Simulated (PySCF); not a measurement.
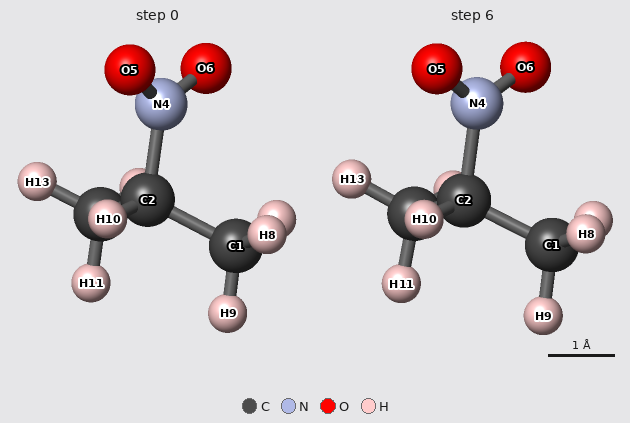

The structure of C₃H₇NO₂ before (left) and after (right) a relaxation, at one scale.

Style: ball-and-stick. Shown at a tilt.

The start comes from GFN2-xTB. Its atoms were then displaced at random by about 0.01 Å.

All numbers below come from PySCF, PBE0-D3(BJ)/def2-SVP geometry optimisation, gas phase. 

Describe what moved and what it gained.

Answer. The largest move after the best rigid fit is that of an O atom, 0.13 Å. Largest moves by element: O 0.13 Å, H 0.08 Å, N 0.04 Å, C 0.03 Å. Near-neighbour distances that change, for instance: C–H 1.050 → 1.099 Å, C–N 1.484 → 1.512 Å, C–H 1.074 → 1.099 Å, C–C 1.530 → 1.515 Å. Bond angles that change, for instance: C–C–H 108.0° → 111.4°, C–C–C 110.7° → 113.6°, N–C–H 106.3° → 103.6°. After 6 geometry steps the energy has fallen by 0.141 eV. The run took 49 s on 1 thread of Arm Neoverse V1, on a shared host.
